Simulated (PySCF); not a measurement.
Input file:

```
{"job": {"kind": "inter", "xc": "wB97M-D3(BJ)", "basis": "def2-TZVPD", "pairs": false}, "charge": 0, "multiplicity": 1, "parts": [{"atoms": "0-4", "charge": 0, "multiplicity": 1}, {"atoms": "5-10", "charge": 0, "multiplicity": 1}]}
C     -0.231749     0.022378     0.104000
F      1.138798    -0.127289     0.056296
H     -0.549133     0.036674     1.155654
H     -0.503112     0.968003    -0.386354
H     -0.699496    -0.815841    -0.429263
C      0.005170    -1.950360    -3.281209
C      0.484323    -0.708014    -3.261446
H      0.411522    -2.728357    -2.630212
H     -0.807513    -2.241397    -3.950526
H      1.294429    -0.421455    -2.587444
H      0.080798     0.069259    -3.914862
```

Run with:

```sh
OMP_NUM_THREADS=1 python cluster_run.py task.json out
```

Geometry: PBE0-D3(BJ)/def2-SVPD.

Method: wB97M-D3(BJ)/def2-TZVPD, SCF density, gas phase in PySCF.

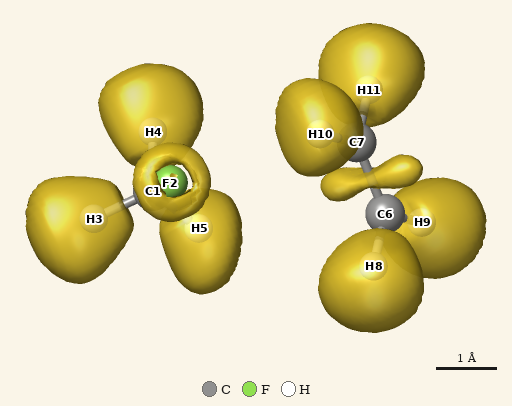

CH3F···C2H4 (SMILES CF.C=C). Isosurface of the ELF at 0.85 (yellow), seen across its widest extent. Only the valence region is drawn (cores and ρ < 0.01 e/Å³ removed).

### What do the ELF domains correspond to?

The ELF exceeds this value in one region between bonded C–C atoms (shared pairs), seven regions around hydrogen nuclei and one region wrapped around F (its lone pairs, merged into a ring or cap).

Values along some short contacts:
C1···C7 (3.52 Å): the ELF dips to about 0 between them (a non-bonded, intermolecular contact). C–C (1.33 Å): the ELF peaks at about 0.95 between the atoms (a multiple bond).

Timing: the PySCF run behind this (11 atoms in its input) took 50 s of wall time on one thread of Arm Neoverse V1, with a peak memory of 0.79 GiB. The host was shared with other jobs.
